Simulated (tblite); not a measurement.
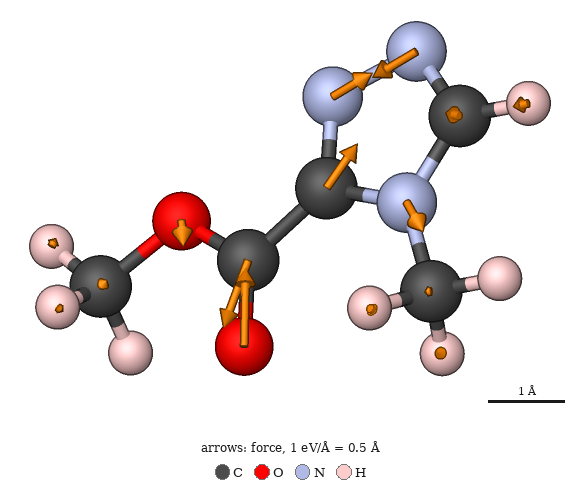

Starting geometry of C5H7N3O2 with the computed forces as orange arrows. Style: ball-and-stick. Shown at a tilt.

Computed with GFN2-xTB geometry optimisation, gas phase (tblite). 

What follows when this structure is relaxed?

Answer. It isn't relaxed: the largest force vector, on an O atom, is 2.28 eV/Å. The final displacements follow the starting forces only in part (cosine between the two patterns 0.35). After 39 geometry steps the energy has fallen by 0.150 eV. The largest move after the best rigid fit is that of an O atom, 0.074 Å. By element the largest moves are O 0.074 Å, H 0.067 Å, N 0.059 Å, C 0.058 Å. Among the contacts that change: N–N 1.369 → 1.326 Å, C–O 1.241 → 1.211 Å, C–O 1.344 → 1.327 Å, C–C 1.452 → 1.469 Å. Bond angles that change, for instance: C–C–N 126.9° → 123.5°, C–N–C 106.6° → 103.5°, H–C–H 110.3° → 107.8°. The run took 0.24 s on 1 thread of Intel(R) Xeon(R) Platinum 8488C, on a shared host.
